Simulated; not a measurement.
**Molecular dynamics of C₂H₁₀N₂Si (part 1 of 4)**

- system: C₂H₁₀N₂Si
- method: RHF/6-31G*

It belongs to a series of runs on one base structure; here: dynamics from the last frame of an earlier run.

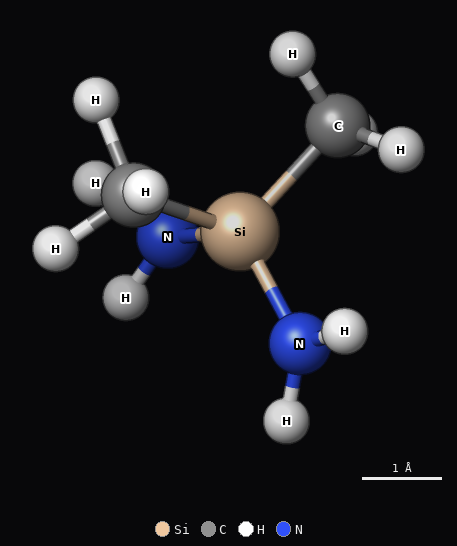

Figure 1. The starting structure (ball-and-stick view, seen at a tilt). Bond lengths as drawn: C–H 1.08 to 1.31 Å, C–Si 1.83 to 1.85 Å, H–N 0.97 to 1.17 Å and N–Si 1.69 to 1.72 Å.

Results in brief

- outcome: finished
- mean temperature over the second half: 1532 K
- trajectory: 150 steps, 75 fs
- ensemble: nve
- temperature in the input: 1500.0 K
- time step: 0.5 fs
- potential energy (last step): −13044.2174 eV
- mean-field energy (last step): −13044.2174 eV
- largest force (length of the vector) (last step): 6.716 eV/Å
- hardware: 1 thread of Arm Neoverse V2, 24 GiB of memory available, shared host
- wall time: 5.9 min
- peak memory: 0.2 GiB

Remarks

So short a trajectory is not equilibrated.

Input file
```yaml
crystal:
  periodic: [false, false, false]
  atoms:
    - { symbol: Si, position_ang: [-0.074259, 0.652185, -0.132784] }
    - { symbol: C, position_ang: [-0.311998, 0.957832, 1.659789] }
    - { symbol: H, position_ang: [-1.164867, 0.284566, 1.920152] }
    - { symbol: H, position_ang: [0.642652, 0.704781, 2.099938] }
    - { symbol: H, position_ang: [-0.540161, 2.069598, 1.620184] }
    - { symbol: "N", position_ang: [1.610662, 0.642368, -0.501944] }
    - { symbol: H, position_ang: [2.169735, 0.041322, 0.105305] }
    - { symbol: H, position_ang: [2.10013, 0.981297, -1.332965] }
    - { symbol: "N", position_ang: [-1.129177, 1.646663, -1.003221] }
    - { symbol: H, position_ang: [-2.067666, 0.971397, -1.152202] }
    - { symbol: H, position_ang: [-1.031313, 1.876109, -1.944752] }
    - { symbol: C, position_ang: [-0.771314, -0.983958, -0.636576] }
    - { symbol: H, position_ang: [-1.982225, -1.185132, -0.165245] }
    - { symbol: H, position_ang: [-0.936875, -1.112577, -1.821484] }
    - { symbol: H, position_ang: [-0.291673, -1.93113, -0.368484] }
basis:
  gaussian: { orbitals: "6-31G*" }
hamiltonian:
  xc: hf
md:
  timestep: 0.5
  n_steps: 150
  ensemble: nve
  temperature: 1500.0
  initial_velocities: maxwell_boltzmann
  seed: 753579
```

Command:
```bash
dft run input.yaml --threads 1 --pin off --max-ram 2048MiB --backend cpu --events-out ev --progress --plain --runs-dir out
```

What the program printed
```
Engine: dft, aarch64-unknown-linux-gnu
Functional definition: HF
  exchange = exact_x
  correlation = 0
1168 factors; integrals over basis functions are off by at most 6.4e-4 eV
mean field evaluation 1: about -13038.9658 eV, gradient 4.5e1 eV
mean field evaluation 2: about -13039.0410 eV, gradient 4.5e1 eV
mean field evaluation 4: about -13043.8255 eV, gradient 3.6e0 eV
mean field evaluation 8: about -13043.8765 eV, gradient 2.0e-1 eV
mean field -13043.87667584 eV, -479.3536263800 hartree, gradient 2.0e-5 eV, S^2 0.000000; 0 other end points of the search recorded, 0 dependent functions left out
the calculation of the forces begins
reference -13043.87667584 eV, -479.3536263800 hartree; 25, 25 occupied and 74, 74 virtual orbitals, 1168 factors
md step     0: t =     0.00 fs  T =  1500.0 K  F+E_penalty+E_count = -13043.87667584 eV  E_kin = 2.520570 eV  conserved = -13041.35610586 eV  (35 SCF iters)
these checks for a lower state are left out or cut short: starts, cluster_reference, orbital_swaps, neighbouring_geometries, increment
1168 factors; integrals over basis functions are off by at most 6.2e-4 eV
mean field evaluation 16: about -13043.9525 eV, gradient 2.7e-4 eV
mean field -13043.95252228 eV, -479.3564136854 hartree, gradient 2.2e-5 eV, S^2 0.000000; 0 other end points of the search recorded, 0 dependent functions left out
the calculation of the forces begins
reference -13043.95252228 eV, -479.3564136854 hartree; 25, 25 occupied and 74, 74 virtual orbitals, 1168 factors
md step     1: t =     0.50 fs  T =  1545.0 K  F+E_penalty+E_count = -13043.95252228 eV  E_kin = 2.596187 eV  conserved = -13041.35633547 eV  (32 SCF iters)
[... from here on the SCF iterations and repeated set-up lines of each step are left out, up to the last step ...]
md step     2: t =     1.00 fs  T =  1599.8 K  F+E_penalty+E_count = -13044.04470113 eV  E_kin = 2.688343 eV  conserved = -13041.35635776 eV  (32 SCF iters)
md step     3: t =     1.50 fs  T =  1662.2 K  F+E_penalty+E_count = -13044.15069597 eV  E_kin = 2.793126 eV  conserved = -13041.35756970 eV  (32 SCF iters)
md step     4: t =     2.00 fs  T =  1720.4 K  F+E_penalty+E_count = -13044.25182947 eV  E_kin = 2.890950 eV  conserved = -13041.36087987 eV  (32 SCF iters)
md step     5: t =     2.50 fs  T =  1746.5 K  F+E_penalty+E_count = -13044.30087457 eV  E_kin = 2.934820 eV  conserved = -13041.36605477 eV  (32 SCF iters)
md step     6: t =     3.00 fs  T =  1700.5 K  F+E_penalty+E_count = -13044.22832338 eV  E_kin = 2.857503 eV  conserved = -13041.37082001 eV  (32 SCF iters)
md step     7: t =     3.50 fs  T =  1552.6 K  F+E_penalty+E_count = -13043.97955456 eV  E_kin = 2.608916 eV  conserved = -13041.37063872 eV  (32 SCF iters)
md step     8: t =     4.00 fs  T =  1320.3 K  F+E_penalty+E_count = -13043.58077010 eV  E_kin = 2.218668 eV  conserved = -13041.36210166 eV  (32 SCF iters)
md step     9: t =     4.50 fs  T =  1088.9 K  F+E_penalty+E_count = -13043.17935647 eV  E_kin = 1.829812 eV  conserved = -13041.34954414 eV  (31 SCF iters)
md step    10: t =     5.00 fs  T =   969.3 K  F+E_penalty+E_count = -13042.97249235 eV  E_kin = 1.628874 eV  conserved = -13041.34361811 eV  (31 SCF iters)
md step    11: t =     5.50 fs  T =  1014.6 K  F+E_penalty+E_count = -13043.05400996 eV  E_kin = 1.704909 eV  conserved = -13041.34910057 eV  (31 SCF iters)
md step    12: t =     6.00 fs  T =  1181.2 K  F+E_penalty+E_count = -13043.34486065 eV  E_kin = 1.984836 eV  conserved = -13041.36002484 eV  (31 SCF iters)
md step    13: t =     6.50 fs  T =  1375.6 K  F+E_penalty+E_count = -13043.67834538 eV  E_kin = 2.311479 eV  conserved = -13041.36686588 eV  (32 SCF iters)
md step    14: t =     7.00 fs  T =  1530.1 K  F+E_penalty+E_count = -13043.93796394 eV  E_kin = 2.571133 eV  conserved = -13041.36683081 eV  (32 SCF iters)
md step    15: t =     7.50 fs  T =  1629.6 K  F+E_penalty+E_count = -13044.10307038 eV  E_kin = 2.738344 eV  conserved = -13041.36472603 eV  (32 SCF iters)
md step    16: t =     8.00 fs  T =  1680.8 K  F+E_penalty+E_count = -13044.18859584 eV  E_kin = 2.824384 eV  conserved = -13041.36421148 eV  (32 SCF iters)
md step    17: t =     8.50 fs  T =  1684.2 K  F+E_penalty+E_count = -13044.19404669 eV  E_kin = 2.830134 eV  conserved = -13041.36391254 eV  (32 SCF iters)
md step    18: t =     9.00 fs  T =  1640.6 K  F+E_penalty+E_count = -13044.11857175 eV  E_kin = 2.756794 eV  conserved = -13041.36177817 eV  (32 SCF iters)
md step    19: t =     9.50 fs  T =  1565.6 K  F+E_penalty+E_count = -13043.98892493 eV  E_kin = 2.630769 eV  conserved = -13041.35815553 eV  (32 SCF iters)
md step    20: t =    10.00 fs  T =  1488.5 K  F+E_penalty+E_count = -13043.85582033 eV  E_kin = 2.501162 eV  conserved = -13041.35465839 eV  (32 SCF iters)
md step    21: t =    10.50 fs  T =  1438.9 K  F+E_penalty+E_count = -13043.77041513 eV  E_kin = 2.417843 eV  conserved = -13041.35257253 eV  (33 SCF iters)
md step    22: t =    11.00 fs  T =  1435.1 K  F+E_penalty+E_count = -13043.76390860 eV  E_kin = 2.411473 eV  conserved = -13041.35243518 eV  (32 SCF iters)
md step    23: t =    11.50 fs  T =  1478.3 K  F+E_penalty+E_count = -13043.83827573 eV  E_kin = 2.484132 eV  conserved = -13041.35414346 eV  (32 SCF iters)
md step    24: t =    12.00 fs  T =  1553.6 K  F+E_penalty+E_count = -13043.96756906 eV  E_kin = 2.610605 eV  conserved = -13041.35696379 eV  (32 SCF iters)
md step    25: t =    12.50 fs  T =  1636.4 K  F+E_penalty+E_count = -13044.10941318 eV  E_kin = 2.749845 eV  conserved = -13041.35956859 eV  (32 SCF iters)
md step    26: t =    13.00 fs  T =  1704.3 K  F+E_penalty+E_count = -13044.22483061 eV  E_kin = 2.863934 eV  conserved = -13041.36089632 eV  (32 SCF iters)
md step    27: t =    13.50 fs  T =  1744.4 K  F+E_penalty+E_count = -13044.29308866 eV  E_kin = 2.931300 eV  conserved = -13041.36178894 eV  (32 SCF iters)
md step    28: t =    14.00 fs  T =  1747.5 K  F+E_penalty+E_count = -13044.30083829 eV  E_kin = 2.936443 eV  conserved = -13041.36439576 eV  (31 SCF iters)
md step    29: t =    14.50 fs  T =  1695.5 K  F+E_penalty+E_count = -13044.21697422 eV  E_kin = 2.849065 eV  conserved = -13041.36790880 eV  (31 SCF iters)
md step    30: t =    15.00 fs  T =  1571.5 K  F+E_penalty+E_count = -13044.00799220 eV  E_kin = 2.640748 eV  conserved = -13041.36724452 eV  (30 SCF iters)
md step    31: t =    15.50 fs  T =  1397.9 K  F+E_penalty+E_count = -13043.70749053 eV  E_kin = 2.349007 eV  conserved = -13041.35848364 eV  (30 SCF iters)
md step    32: t =    16.00 fs  T =  1260.3 K  F+E_penalty+E_count = -13043.46342008 eV  E_kin = 2.117712 eV  conserved = -13041.34570817 eV  (31 SCF iters)
md step    33: t =    16.50 fs  T =  1265.7 K  F+E_penalty+E_count = -13043.46812105 eV  E_kin = 2.126848 eV  conserved = -13041.34127353 eV  (32 SCF iters)
md step    34: t =    17.00 fs  T =  1446.8 K  F+E_penalty+E_count = -13043.78259928 eV  E_kin = 2.431112 eV  conserved = -13041.35148755 eV  (33 SCF iters)
md step    35: t =    17.50 fs  T =  1718.9 K  F+E_penalty+E_count = -13044.25440125 eV  E_kin = 2.888397 eV  conserved = -13041.36600418 eV  (33 SCF iters)
md step    36: t =    18.00 fs  T =  1955.6 K  F+E_penalty+E_count = -13044.65899217 eV  E_kin = 3.286214 eV  conserved = -13041.37277774 eV  (33 SCF iters)
md step    37: t =    18.50 fs  T =  2084.7 K  F+E_penalty+E_count = -13044.87395987 eV  E_kin = 3.503057 eV  conserved = -13041.37090243 eV  (33 SCF iters)
md step    38: t =    19.00 fs  T =  2107.2 K  F+E_penalty+E_count = -13044.90631707 eV  E_kin = 3.540923 eV  conserved = -13041.36539391 eV  (32 SCF iters)
md step    39: t =    19.50 fs  T =  2062.6 K  F+E_penalty+E_count = -13044.82623296 eV  E_kin = 3.465889 eV  conserved = -13041.36034441 eV  (33 SCF iters)
md step    40: t =    20.00 fs  T =  1991.9 K  F+E_penalty+E_count = -13044.70470524 eV  E_kin = 3.347200 eV  conserved = -13041.35750544 eV  (33 SCF iters)
md step    41: t =    20.50 fs  T =  1920.3 K  F+E_penalty+E_count = -13044.58386240 eV  E_kin = 3.226854 eV  conserved = -13041.35700791 eV  (33 SCF iters)
md step    42: t =    21.00 fs  T =  1854.0 K  F+E_penalty+E_count = -13044.47319590 eV  E_kin = 3.115390 eV  conserved = -13041.35780557 eV  (33 SCF iters)
md step    43: t =    21.50 fs  T =  1789.5 K  F+E_penalty+E_count = -13044.36490952 eV  E_kin = 3.006975 eV  conserved = -13041.35793451 eV  (32 SCF iters)
md step    44: t =    22.00 fs  T =  1729.3 K  F+E_penalty+E_count = -13044.26195525 eV  E_kin = 2.905958 eV  conserved = -13041.35599699 eV  (32 SCF iters)
md step    45: t =    22.50 fs  T =  1690.6 K  F+E_penalty+E_count = -13044.19488080 eV  E_kin = 2.840922 eV  conserved = -13041.35395847 eV  (32 SCF iters)
md step    46: t =    23.00 fs  T =  1687.3 K  F+E_penalty+E_count = -13044.19157473 eV  E_kin = 2.835377 eV  conserved = -13041.35619763 eV  (32 SCF iters)
md step    47: t =    23.50 fs  T =  1700.3 K  F+E_penalty+E_count = -13044.21970337 eV  E_kin = 2.857215 eV  conserved = -13041.36248818 eV  (32 SCF iters)
md step    48: t =    24.00 fs  T =  1682.4 K  F+E_penalty+E_count = -13044.19364720 eV  E_kin = 2.827150 eV  conserved = -13041.36649741 eV  (32 SCF iters)
md step    49: t =    24.50 fs  T =  1606.0 K  F+E_penalty+E_count = -13044.06244524 eV  E_kin = 2.698618 eV  conserved = -13041.36382677 eV  (31 SCF iters)
md step    50: t =    25.00 fs  T =  1495.7 K  F+E_penalty+E_count = -13043.87093459 eV  E_kin = 2.513338 eV  conserved = -13041.35759639 eV  (32 SCF iters)
md step    51: t =    25.50 fs  T =  1403.6 K  F+E_penalty+E_count = -13043.71409379 eV  E_kin = 2.358515 eV  conserved = -13041.35557832 eV  (32 SCF iters)
md step    52: t =    26.00 fs  T =  1350.1 K  F+E_penalty+E_count = -13043.62883861 eV  E_kin = 2.268667 eV  conserved = -13041.36017149 eV  (32 SCF iters)
md step    53: t =    26.50 fs  T =  1309.0 K  F+E_penalty+E_count = -13043.56322816 eV  E_kin = 2.199581 eV  conserved = -13041.36364761 eV  (32 SCF iters)
md step    54: t =    27.00 fs  T =  1263.1 K  F+E_penalty+E_count = -13043.48131550 eV  E_kin = 2.122550 eV  conserved = -13041.35876561 eV  (32 SCF iters)
md step    55: t =    27.50 fs  T =  1253.5 K  F+E_penalty+E_count = -13043.45722976 eV  E_kin = 2.106433 eV  conserved = -13041.35079664 eV  (32 SCF iters)
md step    56: t =    28.00 fs  T =  1337.3 K  F+E_penalty+E_count = -13043.59873946 eV  E_kin = 2.247210 eV  conserved = -13041.35152902 eV  (32 SCF iters)
md step    57: t =    28.50 fs  T =  1504.7 K  F+E_penalty+E_count = -13043.88939026 eV  E_kin = 2.528528 eV  conserved = -13041.36086211 eV  (32 SCF iters)
md step    58: t =    29.00 fs  T =  1677.6 K  F+E_penalty+E_count = -13044.18758989 eV  E_kin = 2.818942 eV  conserved = -13041.36864835 eV  (32 SCF iters)
md step    59: t =    29.50 fs  T =  1782.2 K  F+E_penalty+E_count = -13044.36482346 eV  E_kin = 2.994765 eV  conserved = -13041.37005809 eV  (32 SCF iters)
md step    60: t =    30.00 fs  T =  1795.8 K  F+E_penalty+E_count = -13044.38434186 eV  E_kin = 3.017647 eV  conserved = -13041.36669462 eV  (33 SCF iters)
md step    61: t =    30.50 fs  T =  1740.9 K  F+E_penalty+E_count = -13044.28662656 eV  E_kin = 2.925402 eV  conserved = -13041.36122421 eV  (33 SCF iters)
md step    62: t =    31.00 fs  T =  1661.5 K  F+E_penalty+E_count = -13044.14850859 eV  E_kin = 2.791916 eV  conserved = -13041.35659282 eV  (32 SCF iters)
md step    63: t =    31.50 fs  T =  1594.4 K  F+E_penalty+E_count = -13044.03524504 eV  E_kin = 2.679139 eV  conserved = -13041.35610593 eV  (33 SCF iters)
md step    64: t =    32.00 fs  T =  1542.7 K  F+E_penalty+E_count = -13043.95244333 eV  E_kin = 2.592317 eV  conserved = -13041.36012636 eV  (32 SCF iters)
md step    65: t =    32.50 fs  T =  1474.7 K  F+E_penalty+E_count = -13043.84254165 eV  E_kin = 2.478094 eV  conserved = -13041.36444801 eV  (31 SCF iters)
md step    66: t =    33.00 fs  T =  1357.6 K  F+E_penalty+E_count = -13043.64536095 eV  E_kin = 2.281248 eV  conserved = -13041.36411328 eV  (31 SCF iters)
md step    67: t =    33.50 fs  T =  1197.6 K  F+E_penalty+E_count = -13043.37012777 eV  E_kin = 2.012375 eV  conserved = -13041.35775319 eV  (32 SCF iters)
md step    68: t =    34.00 fs  T =  1049.9 K  F+E_penalty+E_count = -13043.11381154 eV  E_kin = 1.764235 eV  conserved = -13041.34957646 eV  (32 SCF iters)
md step    69: t =    34.50 fs  T =   982.1 K  F+E_penalty+E_count = -13042.99714835 eV  E_kin = 1.650315 eV  conserved = -13041.34683366 eV  (33 SCF iters)
md step    70: t =    35.00 fs  T =  1017.6 K  F+E_penalty+E_count = -13043.06151730 eV  E_kin = 1.709874 eV  conserved = -13041.35164288 eV  (32 SCF iters)
md step    71: t =    35.50 fs  T =  1118.6 K  F+E_penalty+E_count = -13043.23839105 eV  E_kin = 1.879654 eV  conserved = -13041.35873743 eV  (33 SCF iters)
md step    72: t =    36.00 fs  T =  1224.1 K  F+E_penalty+E_count = -13043.42055222 eV  E_kin = 2.056998 eV  conserved = -13041.36355403 eV  (32 SCF iters)
md step    73: t =    36.50 fs  T =  1288.0 K  F+E_penalty+E_count = -13043.53063097 eV  E_kin = 2.164264 eV  conserved = -13041.36636721 eV  (33 SCF iters)
md step    74: t =    37.00 fs  T =  1284.2 K  F+E_penalty+E_count = -13043.52616081 eV  E_kin = 2.157861 eV  conserved = -13041.36829990 eV  (33 SCF iters)
md step    75: t =    37.50 fs  T =  1203.8 K  F+E_penalty+E_count = -13043.38988556 eV  E_kin = 2.022760 eV  conserved = -13041.36712540 eV  (33 SCF iters)
md step    76: t =    38.00 fs  T =  1072.7 K  F+E_penalty+E_count = -13043.16150750 eV  E_kin = 1.802554 eV  conserved = -13041.35895327 eV  (33 SCF iters)
md step    77: t =    38.50 fs  T =   972.6 K  F+E_penalty+E_count = -13042.98144012 eV  E_kin = 1.634293 eV  conserved = -13041.34714756 eV  (33 SCF iters)
md step    78: t =    39.00 fs  T =  1001.6 K  F+E_penalty+E_count = -13043.02762742 eV  E_kin = 1.683087 eV  conserved = -13041.34454036 eV  (32 SCF iters)
md step    79: t =    39.50 fs  T =  1180.9 K  F+E_penalty+E_count = -13043.33879297 eV  E_kin = 1.984428 eV  conserved = -13041.35436525 eV  (32 SCF iters)
md step    80: t =    40.00 fs  T =  1432.1 K  F+E_penalty+E_count = -13043.77123383 eV  E_kin = 2.406490 eV  conserved = -13041.36474339 eV  (32 SCF iters)
md step    81: t =    40.50 fs  T =  1657.9 K  F+E_penalty+E_count = -13044.15530613 eV  E_kin = 2.785897 eV  conserved = -13041.36940875 eV  (32 SCF iters)
md step    82: t =    41.00 fs  T =  1799.7 K  F+E_penalty+E_count = -13044.39540314 eV  E_kin = 3.024157 eV  conserved = -13041.37124644 eV  (32 SCF iters)
md step    83: t =    41.50 fs  T =  1829.6 K  F+E_penalty+E_count = -13044.44610316 eV  E_kin = 3.074358 eV  conserved = -13041.37174485 eV  (32 SCF iters)
md step    84: t =    42.00 fs  T =  1740.5 K  F+E_penalty+E_count = -13044.29351249 eV  E_kin = 2.924628 eV  conserved = -13041.36888485 eV  (35 SCF iters)
md step    85: t =    42.50 fs  T =  1558.4 K  F+E_penalty+E_count = -13043.98012229 eV  E_kin = 2.618677 eV  conserved = -13041.36144535 eV  (32 SCF iters)
md step    86: t =    43.00 fs  T =  1348.0 K  F+E_penalty+E_count = -13043.61753037 eV  E_kin = 2.265131 eV  conserved = -13041.35239959 eV  (32 SCF iters)
md step    87: t =    43.50 fs  T =  1185.6 K  F+E_penalty+E_count = -13043.33987387 eV  E_kin = 1.992332 eV  conserved = -13041.34754147 eV  (32 SCF iters)
md step    88: t =    44.00 fs  T =  1113.9 K  F+E_penalty+E_count = -13043.22090664 eV  E_kin = 1.871782 eV  conserved = -13041.34912498 eV  (32 SCF iters)
md step    89: t =    44.50 fs  T =  1123.1 K  F+E_penalty+E_count = -13043.24080318 eV  E_kin = 1.887238 eV  conserved = -13041.35356535 eV  (32 SCF iters)
md step    90: t =    45.00 fs  T =  1176.5 K  F+E_penalty+E_count = -13043.33372102 eV  E_kin = 1.977015 eV  conserved = -13041.35670615 eV  (32 SCF iters)
md step    91: t =    45.50 fs  T =  1244.3 K  F+E_penalty+E_count = -13043.44846479 eV  E_kin = 2.090951 eV  conserved = -13041.35751329 eV  (32 SCF iters)
```
